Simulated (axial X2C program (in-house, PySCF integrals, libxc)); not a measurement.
**Relativistic diatomic calculation for RfC⁻**

System: RfC⁻, single determinant with Ω = 3/2 (not the lowest found).
Method: PBE0, two-component X2C with atomic mean-field Coulomb and Gaunt terms, Rf dyall-acv3z, C dyall-av3z (cores contracted) (axial X2C program (in-house, PySCF integrals, libxc)).

### Input
```
{"zs": [104, 6], "q": -1, "bas": ["dyall-acv3z", "dyall-av3z"], "levels": ["PBE0", "HF", "PBE50"], "cc": true, "r0": 2.07, "thr": -1.0, "nmax": 90, "npts": 10, "nst": 2, "ntry": 6}
```

The line is the task of a batch: nuclear charges, charge, bases, the levels to run, a first guess of the distance and further settings. This report covers PBE0 with spin-orbit coupling. The log is that of the reference distance 1.905 Å, started from orbitals converged before.

Launched within a batch (the task file carries these settings):
```bash
python <driver script> task.json out
```

### The program's output
```
two-component X2C + atomic mean field  PBE0
basis functions 289  fitting functions 1314  grid points 5077
iter        total energy     max residual
   1     -38677.637690804     2.17e-05
   2     -38677.637690852     3.74e-05
   3     -38677.637690879     2.01e-05
   4     -38677.637690919     1.28e-05
   5     -38677.637691003     8.57e-06
   6     -38677.637691037     2.75e-06
   7     -38677.637691041     1.84e-06
   8     -38677.637691041     4.24e-07
converged
one-electron -52562.61568568  Coulomb 14383.28313230  exact exchange -152.99973750  xc functional -471.09177900  nuclear repulsion 173.33678720  atomic mean-field constant -47.55040836
```

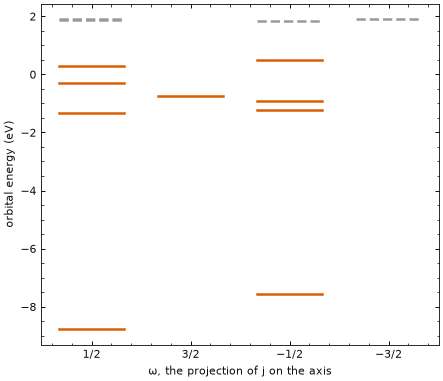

Figure 1. Orbital energies near the frontier at 1.91 Å, filled (solid) and empty (dashed). The highest filled spinor (−1/2; 37 % C p, 36 % Rf d) lies at 0.48 eV, the lowest empty one (−1/2; 92 % Rf p, 4 % Rf s) at 1.85 eV. A filled level above zero is held only by the finite basis .

### Outcome

| quantity | value |
| --- | --- |
| outcome | not converged in a step after the SCF shown |
| hardware | 1 thread of Arm Neoverse V1, 24 GiB of memory available, shared host |
| wall time | 8.4 s |

### Diagnosis

The SCF whose log is shown converged, but a later step did not. The run therefore gave no full result.
